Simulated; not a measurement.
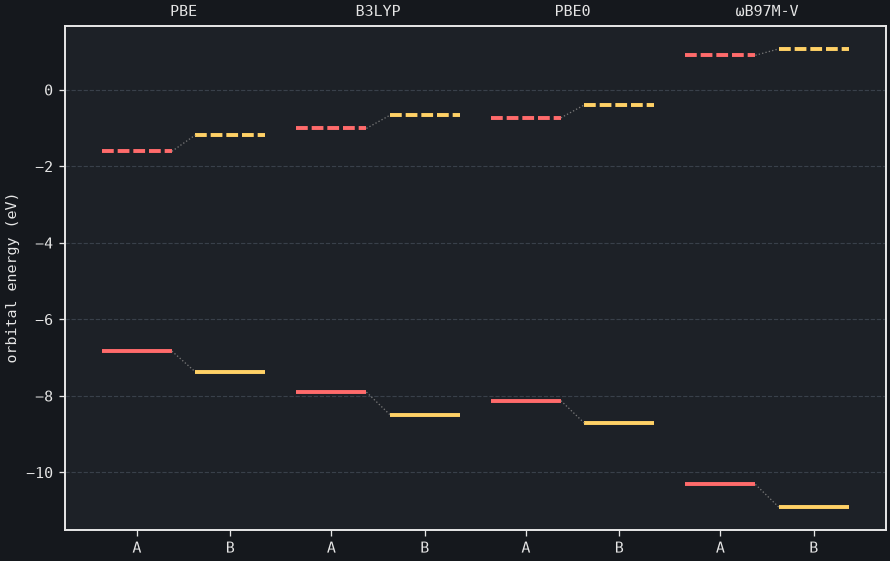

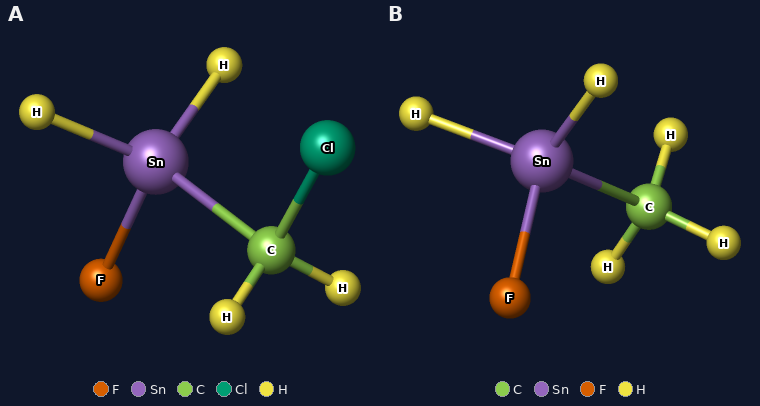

One change: A, CH₄ClFSn (SMILES [F][SnH2][CH2]Cl), becomes B, CH₅FSn (SMILES [CH3][SnH2][F]). Cl on C is replaced by H. HOMO (solid) and LUMO (dashed) computed in def2-TZVPP at PBE0-D4/def2-TZVP geometries, both minima by their frequencies, gas phase. Empty levels above zero depend strongly on the basis.

### What does the change do to HOMO and LUMO?

PBE: the HOMO falls by 0.54 eV, the LUMO rises by 0.42 eV, and the separation goes from 5.22 to 6.19 eV. B3LYP: the HOMO falls by 0.59 eV, the LUMO rises by 0.34 eV, and the separation goes from 6.89 to 7.82 eV. PBE0: the HOMO falls by 0.58 eV, the LUMO rises by 0.34 eV, and the separation goes from 7.39 to 8.31 eV. ωB97M-V: the HOMO falls by 0.59 eV, the LUMO rises by 0.17 eV, and the separation goes from 11.22 to 11.98 eV.

### Do the functionals agree on the effect?

They agree on the direction for both levels; the HOMO shift lies between −0.59 and −0.54 eV and the LUMO shift between 0.17 and 0.42 eV, while the separations themselves differ by up to 6.0 eV between functionals.

Caveats: core potentials past krypton; spin-orbit coupling is left out, and with Sn it can shift these values; one conformer of each flexible molecule.
